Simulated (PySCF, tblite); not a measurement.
**C₅H₄ClFO− (doublet): geometry, infrared bands and EPR parameters**

Wanted: the infrared bands and EPR parameters of C₅H₄ClFO− (doublet) (`CC(=C\F)/C(Cl)=[C]/[O-]`), by calculation.

Computed with tblite 0.8.0 and PySCF 2.14.0, with density-fitted response routines of our own, on a single molecule in the gas phase. Atoms count from 0, in the outputs and in this text.

## 1. The starting structure

12 atoms, charge -1, multiplicity 2; geometry from: force field or distance geometry start.

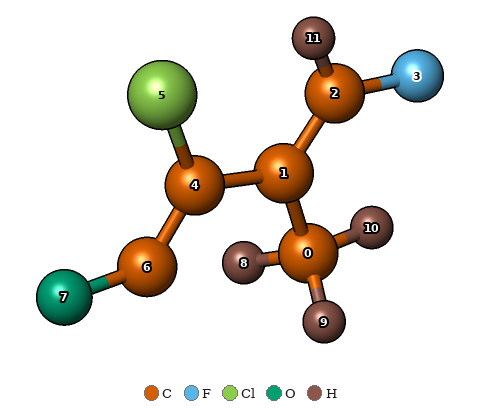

As it starts; carbon orange, fluorine blue, chlorine green, oxygen teal, hydrogen brown, atoms numbered.

## 2. Optimising the geometry with GFN2-xTB

What the job is given:

```
{"job": {"kind": "relax", "xc": "GFN2-xTB", "basis": "xTB"}, "charge": -1, "multiplicity": 2}
C     -0.887000    -1.096100    -0.364000
C     -0.290600     0.224500     0.025400
C     -1.007200     1.290300     0.283400
F     -2.369200     1.321900     0.188100
C      1.187500     0.291900     0.159700
Cl     1.944800     1.796900     0.609900
C      1.840100    -0.812100    -0.111100
O      3.185400    -1.036000    -0.076400
H     -0.528500    -1.821800     0.380000
H     -0.558200    -1.401500    -1.373500
H     -1.990300    -0.967500    -0.312300
H     -0.525600     2.208900     0.564700
```

Command:

```sh
$ OMP_NUM_THREADS=1 python probes_run.py task.json out
```

This one command runs all jobs of the session in turn.

The program printed:

```text
step      E/eV     max force
  0    -713.02243    7.069
  1    -713.56540    4.597
  2    -713.77030    1.512
  3    -713.86705    1.586
  4    -714.03570    0.928
  5    -714.13980    1.027
  6    -714.18674    0.932
  7    -714.25725    0.716
  8    -714.27522    0.444
  9    -714.29233    0.296
 10    -714.30576    0.290
 11    -714.31460    0.232
 12    -714.31970    0.199
 13    -714.32386    0.199
 14    -714.32741    0.162
 15    -714.32931    0.109
 16    -714.33008    0.073
 17    -714.33057    0.072
 18    -714.33111    0.075
 19    -714.33153    0.051
 20    -714.33175    0.039
 21    -714.33189    0.035
 22    -714.33208    0.047
 23    -714.33232    0.055
 24    -714.33254    0.046
 25    -714.33266    0.026
 26    -714.33274    0.036
 27    -714.33280    0.033
 28    -714.33285    0.021
 29    -714.33288    0.016
 30    -714.33289    0.012
 31    -714.33291    0.017
 32    -714.33293    0.018
 33    -714.33296    0.014
 34    -714.33298    0.013
 35    -714.33301    0.017
 36    -714.33305    0.024
 37    -714.33309    0.025
 38    -714.33313    0.015
 39    -714.33314    0.009
```

Step by step: (not every step is listed)

```
step  energy from step 0 (eV)  largest force (eV/Å)
   0                   0.0000                7.0694
   1                  -0.5430                4.5967
   2                  -0.7479                1.5121
   3                  -0.8446                1.5859
   4                  -1.0133                0.9283
   5                  -1.1174                1.0269
   6                  -1.1643                0.9317
   7                  -1.2348                0.7155
   8                  -1.2528                0.4439
  10                  -1.2833                0.2897
  12                  -1.2973                0.1991
  14                  -1.3050                0.1620
  16                  -1.3076                0.0725
  18                  -1.3087                0.0753
  20                  -1.3093                0.0389
  22                  -1.3097                0.0475
  24                  -1.3101                0.0462
  26                  -1.3103                0.0361
  28                  -1.3104                0.0206
  30                  -1.3105                0.0122
  32                  -1.3105                0.0184
  34                  -1.3106                0.0132
  35                  -1.3106                0.0171
  36                  -1.3106                0.0243
  37                  -1.3107                0.0254
  38                  -1.3107                0.0154
  39                  -1.3107                0.0087
```

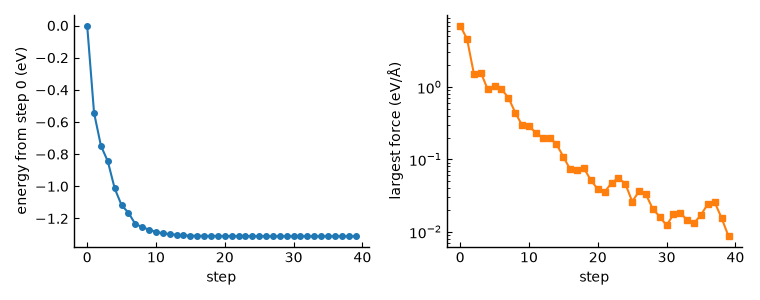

Energy and force, step by step.

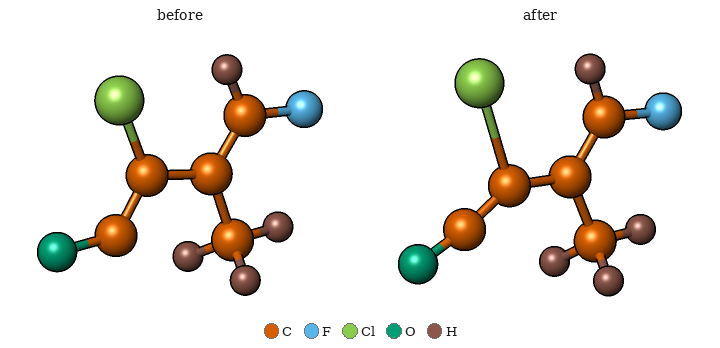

Before and after, at one scale.

Close pairs (by a distance rule), those that changed most:

```
  bond  before (Å)  after (Å)  change (Å)
C4–Cl5       1.744      2.287      +0.543
 C6–O7       1.364      1.199      -0.166
 C1–C4       1.486      1.409      -0.077
 C4–C6       1.311      1.261      -0.050
 C1–C2       1.310      1.334      +0.024
C0–H10       1.112      1.088      -0.024
 C0–H9       1.105      1.090      -0.015
 C0–C1       1.500      1.512      +0.011
```

The end geometry stands in the next job.

## 3. Harmonic vibrations with GFN2-xTB

What the job is given:

```
{"job": {"kind": "ir", "xc": "GFN2-xTB", "basis": "xTB"}, "charge": -1, "multiplicity": 2}
C     -0.946959    -1.107709    -0.352410
C     -0.263542     0.184939     0.031735
C     -0.967795     1.291104     0.277901
F     -2.341878     1.299599     0.195726
C      1.142432     0.119437     0.098094
Cl     1.985773     2.156776     0.704478
C      2.127318    -0.654233    -0.046683
O      3.166059    -1.244636    -0.141245
H     -0.662880    -1.899898     0.339655
H     -0.638529    -1.408114    -1.353817
H     -2.027944    -0.987359    -0.333999
H     -0.570857     2.249408     0.554537
```

The program printed:

```text
mode    cm-1     km/mol
  1      29.2      0.04
  2      90.2      0.20
  3     115.9      7.14
  4     124.6      2.97
  5     133.8      0.94
  6     211.6     14.37
  7     255.0      2.52
  8     297.7      7.38
  9     397.3     21.16
 10     419.1      4.80
 11     421.5      3.48
 12     474.9      1.96
 13     532.8      9.02
 14     702.3     11.97
 15     826.9     25.12
 16     977.7    147.67
 17    1037.0      3.54
 18    1052.2    189.57
 19    1134.3     52.33
 20    1241.1     11.02
 21    1390.2      3.02
 22    1479.7      2.41
 23    1489.0     32.00
 24    1492.0      4.81
 25    1688.5      2.39
 26    2233.1   1393.74
 27    2994.4     47.23
 28    3009.1     32.86
 29    3030.2     34.98
 30    3149.9     29.33
```

Which atoms move in the most intense modes:

```
cm⁻¹  km/mol                                 atoms
 978   147.7   C2 24 %, F3 15 %, H10 14 %, C0 12 %
1052   189.6             C2 29 %, F3 20 %, H8 10 %
1134    52.3  C1 34 %, H11 20 %, H10 12 %, O7 11 %
1489    32.0             C4 42 %, O7 22 %, C1 14 %
2233  1393.7             C6 66 %, C4 23 %, O7 11 %
2994    47.2                      H9 64 %, H8 28 %
3009    32.9                      H8 65 %, H9 30 %
3030    35.0                              H10 93 %
```

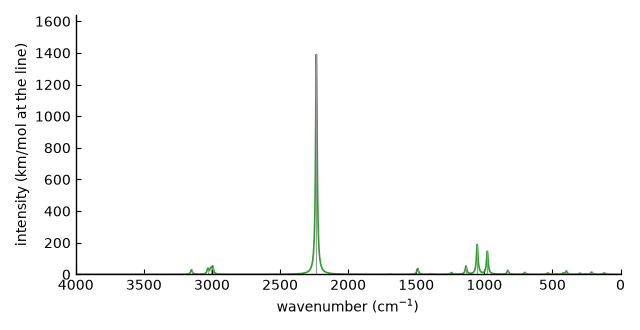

The infrared spectrum from these modes, unscaled. Lines are broadened to a width of 14 cm⁻¹ (Lorentzian).

## 4. EPR parameters: B3LYP/pcH-1

Same as in step 3 but for these lines:

```diff
@@ -1,2 +1,2 @@
-{"job": {"kind": "ir", "xc": "GFN2-xTB", "basis": "xTB"}, "charge": -1, "multiplicity": 2}
+{"job": {"kind": "epr", "basis": "pcH-1"}, "charge": -1, "multiplicity": 2}
 C     -0.946959    -1.107709    -0.352410
```

Level: UKS B3LYP, pcH-1 on C Cl F H O, non-relativistic, mean-field spin-orbit, GIAO.

The program printed:

```text
UKS, coarse grid
  cycle   1  E = -828.07156233  |g| = 6.11e-01
  cycle   2  E = -827.67947699  |g| = 1.19e+00
  cycle   3  E = -828.17581730  |g| = 2.89e-01
  cycle   4  E = -828.21235075  |g| = 9.54e-02
  cycle   5  E = -828.21590914  |g| = 3.51e-02
  cycle   6  E = -828.21643261  |g| = 9.81e-03
  cycle   7  E = -828.21647189  |g| = 4.33e-03
  cycle   8  E = -828.21648011  |g| = 9.82e-04
UKS, final grid
  cycle   1  E = -828.21645989  |g| = 1.25e-03
  cycle   2  E = -828.21645810  |g| = 2.59e-03
  cycle   3  E = -828.21646054  |g| = 4.46e-04
  cycle   4  E = -828.21646063  |g| = 1.36e-04
  cycle   5  E = -828.21646065  |g| = 9.18e-05
  cycle   6  E = -828.21646066  |g| = 2.53e-05
E = -828.21646066 Eh   <S^2> = 0.7532 (exact 0.7500)
g shifts (ppm)      1          2          3
  rmc          -270       -270       -270
  gc             -8         38         43
  oz_so          90       9410      10366
  total        -188       9178      10139
hyperfine (MHz)  atom isotope    a_iso     a_fc   dipolar eigenvalues
    0   13C      25.28      25.28     -1.21     -1.16      2.37
    1   13C     -14.37     -14.36     -0.98      0.13      0.85
    2   13C       8.59       8.58     -2.56      0.48      2.08
    3   19F       1.81       1.66     -5.88     -1.28      7.16
    4   13C     213.77     213.93    -27.97    -24.85     52.83
    5  35Cl     113.51     110.36    -63.52    -63.20    126.72
    6   13C      -5.28      -5.16    -23.74    -15.29     39.03
    7   17O     -17.59     -17.70    -67.89     33.07     34.82
    8    1H       0.70       0.70     -2.69     -1.29      3.98
    9    1H       0.30       0.30     -2.49     -1.36      3.85
   10    1H       9.84       9.85     -1.24     -0.90      2.14
   11    1H       1.64       1.64     -2.91     -1.39      4.30
```

Run time: 55 s. Hardware: 1 thread of Arm Neoverse V2, shared host; peak memory 0.88 GiB.

Principal g values 2.00213, 2.01150, 2.01246; g(iso) = 2.00870, against 2.00232 for a free electron.

Hyperfine couplings; where a row names several nuclei, a(iso) is their mean (it holds for fast rotation or exchange) and the dipolar term the largest among them:

```
     nuclei  isotope  a(iso) (MHz)  a(iso) (G, at g = 2.0023)  largest dipolar term (MHz)
         C4      13C         213.8                       76.3                        52.8
        Cl5     35Cl         113.5                       40.5                       126.7
         C0      13C          25.3                        9.0                         2.4
         O7      17O         -17.6                       -6.3                       -67.9
         C1      13C         -14.4                       -5.1                        -1.0
         C2      13C           8.6                        3.1                        -2.6
         C6      13C          -5.3                       -1.9                        39.0
H8, H9, H10       1H           3.6                        1.3                         4.0
         F3      19F           1.8                        0.6                         7.2
        H11       1H           1.6                        0.6                         4.3
```

Mulliken spin populations:

```
atom  value (e)
  C0       0.01
  C1      -0.02
  C2       0.00
  F3       0.00
  C4       0.29
 Cl5       0.35
  C6       0.17
  O7       0.19
  H8       0.00
  H9       0.00
 H10       0.01
 H11       0.00
```

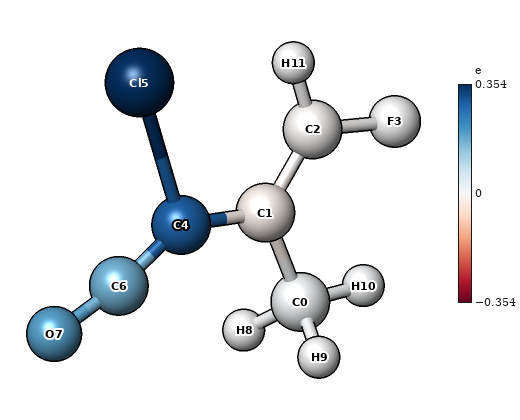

Mulliken spin populations, as colours on the atoms.

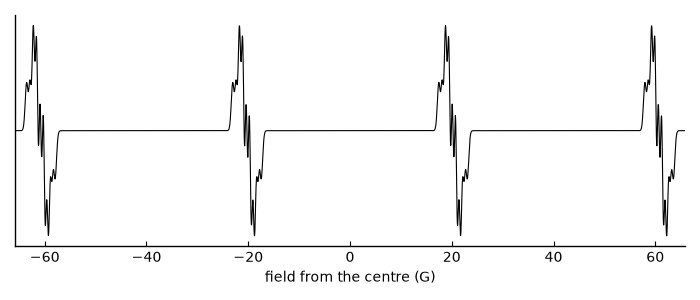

First-order isotropic spectrum (first derivative, main isotopes with spin only, couplings over 0.8 MHz, Gaussian width 0.3 G; couplings of the frozen geometry, rotation of groups not averaged beyond the rows shown).

The fields below are evaluated on a grid from the run's orbitals.

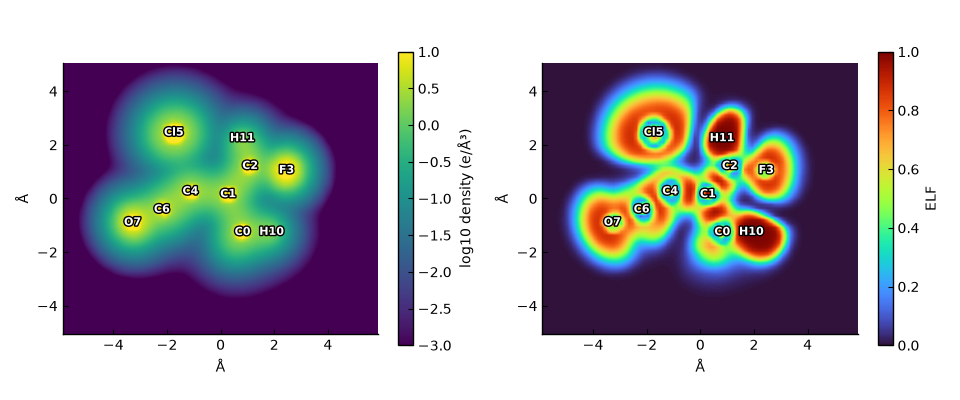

Density (left) and ELF (right) in a plane through or near 10 of the atoms.

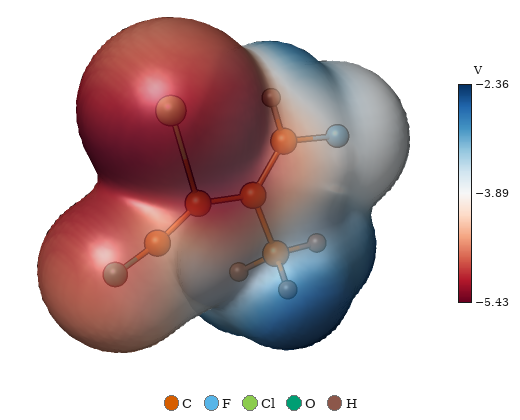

Electrostatic potential on the surface of density 0.002 e/bohr³; red is low, blue high. It runs from -5.43 V near Cl5 to -2.36 V near H9.

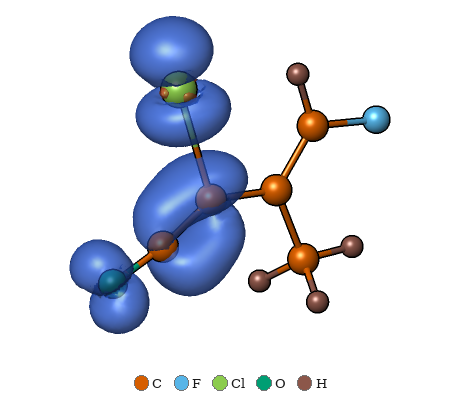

Spin density at ±0.03 e/Å³ (alpha excess blue, beta excess red).

## 5. What came out

| quantity | value |
| --- | --- |
| strongest single infrared mode (GFN2-xTB) | 2233 cm⁻¹, 1394 km/mol |
| zero-point energy (GFN2-xTB) | 46.4 kcal/mol |
| g(iso) (B3LYP) | 2.00870 |
| ⟨S²⟩ | 0.753 (exact 0.75) |
| largest a(iso) (averaged by class) | 13C on C4, 213.8 MHz |

**Reading.** Relaxing lowered the energy by 1.311 eV in 39 steps; the close pair that moved most is C4–Cl5, from 1.744 to 2.287 Å. The frame itself reshapes: C4···Cl5 goes from 1.74 to 2.29 Å. All 30 modes are real, so the xTB geometry is a minimum. The strongest single mode, at 2233 cm⁻¹, moves mainly C6. Unscaled tight-binding wavenumbers are off by several per cent, some by more. Its intensities can rank the bands wrongly. The largest spin populations lie on Cl5 (0.35 e), C4 (0.29 e). The isotropic g lies 6.4 ppt above the free-electron value. The records flag this anion as possibly unbound in the gas phase, so the basis may hold the extra electron. These values are for one conformer; the search (at its own cheap level) found 2 more, at 1.07, 1.59 kcal/mol, and measured spectra average over such forms.
